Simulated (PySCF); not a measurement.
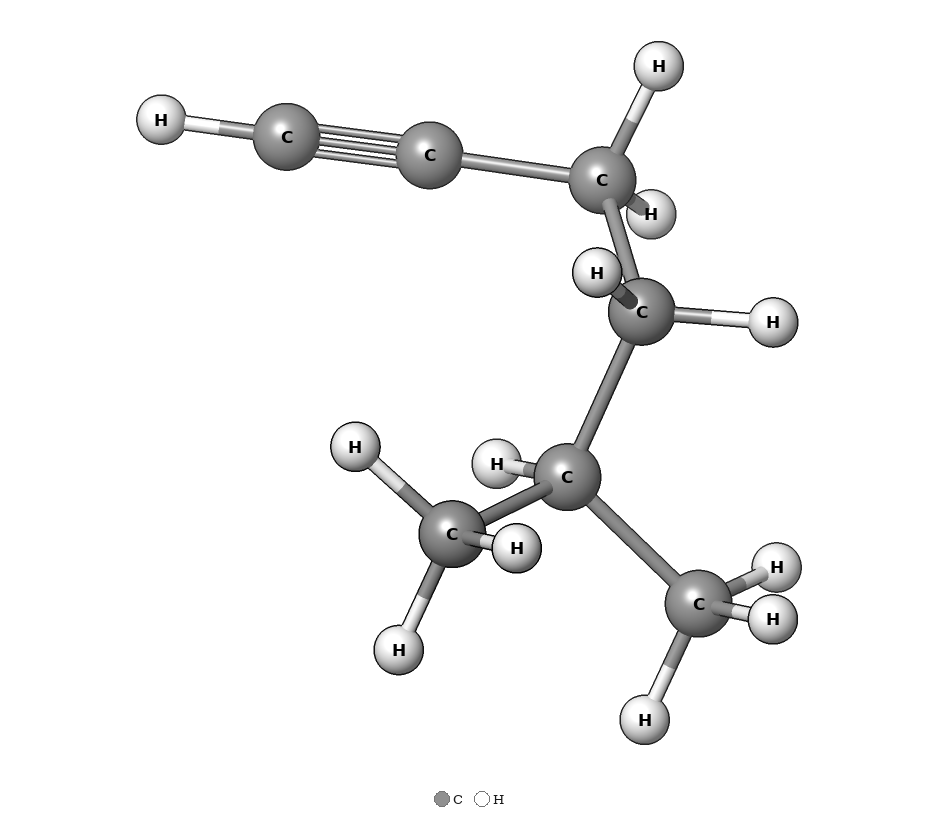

Geometry: an image of a reaction path computed with GFN2-xTB, not a minimum. Method: PBE0/pcSseg-1, gas phase (PySCF 2.14.0).

What does the calculation give?

The species is C₇H₁₂ (`C#CCCC(C)C`).
- dipole moment: 0.63 D
- HOMO energy (Kohn–Sham orbital): −7.69 eV
- LUMO energy (Kohn–Sham orbital): 1.12 eV
- HOMO–LUMO gap: 8.82 eV

The PBE0/pcSseg-1 NMR shielding run behind this (19 atoms in its input) took 45 s on one thread of Arm Neoverse N1, with a peak memory of 0.84 GiB. The host was shared, so the time is rough.
